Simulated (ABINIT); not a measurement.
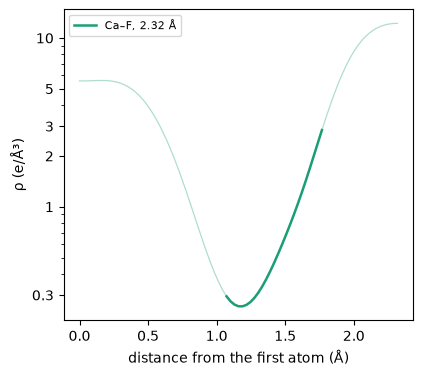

The picture shows: CaF. Valence pseudo-density along straight lines between neighbouring atoms. Thin, pale parts lie inside the atomic spheres.

The calculation used Kohn-Sham DFT of a periodic cell, PBE, JTH PAW PBE v2.0 (ABINIT 10.8.3).

The density is the valence pseudo-density of a PAW calculation; it isn't the true density close to the nuclei.

```
Ca F
1.0
     3.72497    0.00000    0.00000
    -1.86248    3.22592    0.00000
     0.00000    0.00000   25.52766
Ca F
1 1
Cartesian
  1.8625 1.0753 7.9327
  0.0000 0.0000 7.0673
```

### What can be read from the curves?

Ca–F (2.32 Å): the density is about 0.26 e/Å³ at the midpoint.

Cost: the ABINIT run behind this took 4.1 min on 4 MPI ranks of Arm Neoverse V1. The command was `mpirun --bind-to none -np 4 abinit run.abi > log 2>&1`. The host was shared with other jobs, which can slow a run.
